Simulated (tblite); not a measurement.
Geometry relaxation of C₇H₆O₂

System: C₇H₆O₂.
Method: GFN2-xTB geometry optimisation, gas phase (tblite 0.8.0).

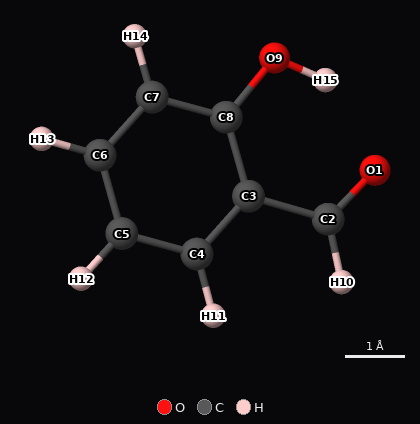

**Figure 1.** The input geometry (ball-and-stick view, seen at a tilt; atoms are numbered from 1 in the order of the input).

The input
```
{"job": {"xc": "GFN2-xTB", "basis": "xTB", "kind": "relax"}, "charge": 0, "multiplicity": 1}
O     -2.989200     0.103200     0.116600
C     -2.126600    -0.658000    -0.277200
C     -0.686500    -0.317400    -0.131300
C      0.264100    -1.216500    -0.597300
C      1.620400    -0.914800    -0.464800
C      2.010700     0.299800     0.092100
C      1.057300     1.211100     0.543700
C     -0.290100     0.905900     0.437100
O     -1.176900     1.832300     0.897800
H     -2.368200    -1.637600    -0.719700
H     -0.029000    -2.174400    -1.034000
H      2.370600    -1.618600    -0.821200
H      3.067200     0.543400     0.195200
H      1.366200     2.152200     0.986300
H     -2.094600     1.497300     0.754900
```

The first line tells a small driver script what to run in tblite; the rest is the geometry in Å.

Hardware: 1 CPU thread, shared host.

Run as:
```bash
OMP_NUM_THREADS=1 python <driver script> task.json out
```

The program's output
```
step      E/eV     max force
  0    -711.64369    1.461
  1    -711.71249    0.573
  2    -711.72336    0.363
  3    -711.73475    0.254
  4    -711.73702    0.245
  5    -711.73860    0.116
  6    -711.74036    0.092
  7    -711.74132    0.083
  8    -711.74180    0.056
  9    -711.74210    0.049
 10    -711.74249    0.074
 11    -711.74286    0.061
 12    -711.74308    0.028
 13    -711.74315    0.019
 14    -711.74318    0.018
 15    -711.74320    0.014
 16    -711.74322    0.010
 17    -711.74323    0.010
 18    -711.74324    0.009
 19    -711.74324    0.007
 20    -711.74325    0.003
 21    -711.74325    0.003
```

Trajectory as extended XYZ (Å, eV, eV/Å), 7 of the 12 frames kept, from step=0 to step=21
```
15
Properties=species:S:1:pos:R:3:forces:R:3 step=0 energy=-711.64369
O    -2.9892    0.1032    0.1166   -0.4630  -0.2790  -0.1930
C    -2.1266   -0.6580   -0.2772    1.0430   0.8020   0.5910
C    -0.6865   -0.3174   -0.1313   -1.2120  -0.6650  -0.4720
C     0.2641   -1.2165   -0.5973    1.1160  -0.2240   0.0590
C     1.6204   -0.9148   -0.4648   -0.3260  -0.1880  -0.2260
C     2.0107    0.2998    0.0921   -0.2140   0.2240   0.1920
C     1.0573    1.2111    0.5437    0.8880  -0.3270  -0.1300
C    -0.2901    0.9059    0.4371   -0.8370   0.9390   0.4400
O    -1.1769    1.8323    0.8978    0.3960  -0.7130  -0.3460
H    -2.3682   -1.6376   -0.7197    0.0770   0.1040  -0.0220
H    -0.0290   -2.1744   -1.0340   -0.0090   0.4330   0.1620
H     2.3706   -1.6186   -0.8212   -0.2130   0.2030   0.1230
H     3.0672    0.5434    0.1952   -0.3040  -0.0990  -0.0680
H     1.3662    2.1522    0.9863   -0.1730  -0.1840  -0.1030
H    -2.0946    1.4973    0.7549    0.2310  -0.0260  -0.0070
15
Properties=species:S:1:pos:R:3:forces:R:3 step=3 energy=-711.73475
O    -3.0084    0.0924    0.1084   -0.1810   0.1190   0.0670
C    -2.1077   -0.6389   -0.2570    0.0900  -0.0660  -0.0560
C    -0.6966   -0.3209   -0.1415   -0.1220  -0.0820  -0.0100
C     0.2837   -1.2179   -0.5886   -0.0120   0.0490   0.0220
C     1.6190   -0.9142   -0.4717   -0.0690   0.0300   0.0190
C     2.0056    0.2986    0.0959   -0.0680   0.0190   0.0110
C     1.0643    1.1995    0.5411    0.0550  -0.0220   0.0050
C    -0.3007    0.9061    0.4353    0.0560   0.2320   0.0860
O    -1.1679    1.8157    0.8897   -0.0040  -0.1180  -0.0640
H    -2.3552   -1.6181   -0.7146    0.1770   0.0780   0.0360
H    -0.0281   -2.1549   -1.0270   -0.0250   0.0120   0.0050
H     2.3631   -1.6105   -0.8161    0.0900  -0.0610  -0.0320
H     3.0529    0.5376    0.1910    0.0450  -0.0080  -0.0140
H     1.3591    2.1430    0.9811   -0.0850  -0.0980  -0.0400
H    -2.0876    1.4903    0.7521    0.0520  -0.0840  -0.0360
15
Properties=species:S:1:pos:R:3:forces:R:3 step=7 energy=-711.74132
O    -3.0193    0.0950    0.1102   -0.0370   0.0330   0.0150
C    -2.1100   -0.6296   -0.2537    0.0700  -0.0310  -0.0110
C    -0.7011   -0.3169   -0.1377    0.0490   0.0240   0.0020
C     0.2799   -1.2138   -0.5857   -0.0090  -0.0090  -0.0070
C     1.6171   -0.9154   -0.4722    0.0080  -0.0250  -0.0030
C     2.0055    0.2967    0.0955    0.0200  -0.0210  -0.0120
C     1.0660    1.1961    0.5413   -0.0030   0.0010  -0.0090
C    -0.2980    0.9114    0.4356   -0.0050  -0.0420   0.0020
O    -1.1696    1.8113    0.8862   -0.0460   0.0490   0.0120
H    -2.3318   -1.6099   -0.7113    0.0130  -0.0130  -0.0090
H    -0.0317   -2.1506   -1.0252   -0.0370   0.0080   0.0080
H     2.3675   -1.6121   -0.8172   -0.0590   0.0230   0.0080
H     3.0543    0.5350    0.1882    0.0130  -0.0110  -0.0090
H     1.3510    2.1371    0.9791    0.0310   0.0670   0.0380
H    -2.0842    1.4737    0.7450   -0.0060  -0.0540  -0.0240
15
Properties=species:S:1:pos:R:3:forces:R:3 step=11 energy=-711.74286
O    -3.0191    0.0947    0.1101    0.0470  -0.0360  -0.0150
C    -2.1055   -0.6279   -0.2527   -0.0220   0.0130   0.0020
C    -0.6980   -0.3130   -0.1362   -0.0180  -0.0060   0.0080
C     0.2779   -1.2135   -0.5856   -0.0140   0.0150   0.0140
C     1.6146   -0.9164   -0.4714    0.0000   0.0200   0.0010
C     2.0062    0.2958    0.0949   -0.0300   0.0430   0.0220
C     1.0684    1.1994    0.5423    0.0150   0.0110   0.0190
C    -0.2968    0.9141    0.4391    0.0170   0.0430  -0.0030
O    -1.1755    1.8124    0.8843    0.0140  -0.0510  -0.0170
H    -2.3225   -1.6089   -0.7117   -0.0040   0.0020   0.0000
H    -0.0408   -2.1486   -1.0236   -0.0100   0.0080   0.0050
H     2.3611   -1.6128   -0.8181    0.0100  -0.0240  -0.0100
H     3.0566    0.5314    0.1852   -0.0160  -0.0120  -0.0080
H     1.3537    2.1424    0.9831    0.0190  -0.0280  -0.0140
H    -2.0848    1.4588    0.7383   -0.0050   0.0010  -0.0030
15
Properties=species:S:1:pos:R:3:forces:R:3 step=13 energy=-711.74315
O    -3.0176    0.0935    0.1096   -0.0040   0.0010   0.0040
C    -2.1038   -0.6281   -0.2527   -0.0070   0.0010  -0.0070
C    -0.6972   -0.3119   -0.1356   -0.0040  -0.0020   0.0100
C     0.2773   -1.2129   -0.5848   -0.0070   0.0060   0.0050
C     1.6139   -0.9154   -0.4711    0.0080   0.0020  -0.0050
C     2.0053    0.2970    0.0955   -0.0070  -0.0010   0.0000
C     1.0691    1.2012    0.5436    0.0040  -0.0060   0.0060
C    -0.2956    0.9156    0.4395   -0.0060   0.0030  -0.0150
O    -1.1766    1.8108    0.8832    0.0000  -0.0040   0.0040
H    -2.3212   -1.6085   -0.7119    0.0030  -0.0100  -0.0050
H    -0.0439   -2.1474   -1.0228    0.0030   0.0110   0.0070
H     2.3591   -1.6138   -0.8186    0.0050   0.0000   0.0010
H     3.0561    0.5298    0.1840   -0.0050   0.0010  -0.0010
H     1.3561    2.1430    0.9837    0.0190  -0.0030  -0.0020
H    -2.0854    1.4552    0.7365   -0.0030   0.0010  -0.0030
15
Properties=species:S:1:pos:R:3:forces:R:3 step=17 energy=-711.74323
O    -3.0180    0.0931    0.1097   -0.0020  -0.0070  -0.0040
C    -2.1043   -0.6283   -0.2532    0.0000  -0.0010   0.0040
C    -0.6977   -0.3118   -0.1348    0.0000   0.0040  -0.0040
C     0.2772   -1.2121   -0.5841   -0.0010   0.0000   0.0000
C     1.6140   -0.9153   -0.4716   -0.0010   0.0010   0.0020
C     2.0049    0.2969    0.0954    0.0000   0.0010   0.0000
C     1.0692    1.2010    0.5442    0.0010   0.0010  -0.0040
C    -0.2959    0.9163    0.4386   -0.0010   0.0020   0.0100
O    -1.1772    1.8105    0.8836   -0.0020   0.0030  -0.0010
H    -2.3206   -1.6094   -0.7125    0.0010   0.0030  -0.0010
H    -0.0442   -2.1462   -1.0219   -0.0010  -0.0040   0.0010
H     2.3594   -1.6137   -0.8186    0.0020   0.0010  -0.0010
H     3.0555    0.5298    0.1838    0.0020   0.0020   0.0010
H     1.3590    2.1425    0.9836    0.0040  -0.0070  -0.0010
H    -2.0858    1.4548    0.7358   -0.0010   0.0020  -0.0010
15
Properties=species:S:1:pos:R:3:forces:R:3 step=21 energy=-711.74325
O    -3.0187    0.0922    0.1094   -0.0010  -0.0010   0.0000
C    -2.1043   -0.6285   -0.2531    0.0010   0.0000  -0.0010
C    -0.6978   -0.3113   -0.1348    0.0010  -0.0010   0.0020
C     0.2770   -1.2119   -0.5840    0.0000   0.0000   0.0000
C     1.6139   -0.9153   -0.4717    0.0000   0.0000   0.0000
C     2.0049    0.2968    0.0953    0.0000   0.0000  -0.0010
C     1.0692    1.2010    0.5440    0.0000   0.0000   0.0010
C    -0.2960    0.9166    0.4394    0.0000  -0.0010  -0.0020
O    -1.1777    1.8109    0.8837    0.0010   0.0000   0.0000
H    -2.3201   -1.6094   -0.7128    0.0020   0.0000  -0.0010
H    -0.0445   -2.1463   -1.0214   -0.0010  -0.0010   0.0010
H     2.3595   -1.6135   -0.8188   -0.0010   0.0000  -0.0010
H     3.0555    0.5301    0.1837   -0.0010   0.0010  -0.0010
H     1.3608    2.1416    0.9836   -0.0010   0.0010   0.0020
H    -2.0862    1.4550    0.7355    0.0000   0.0030   0.0000
```

Summary

```json
{"quantity": "outcome", "value": "converged"}
{"quantity": "total energy", "value": "−711.7432 eV"}
{"quantity": "peak memory", "value": "0.18 GiB"}
```

The GFN2-xTB geometry optimisation behind this (15 atoms in its input) took 0.11 s of wall time on one thread of Intel Xeon 6975P-C. The machine was shared with other jobs.
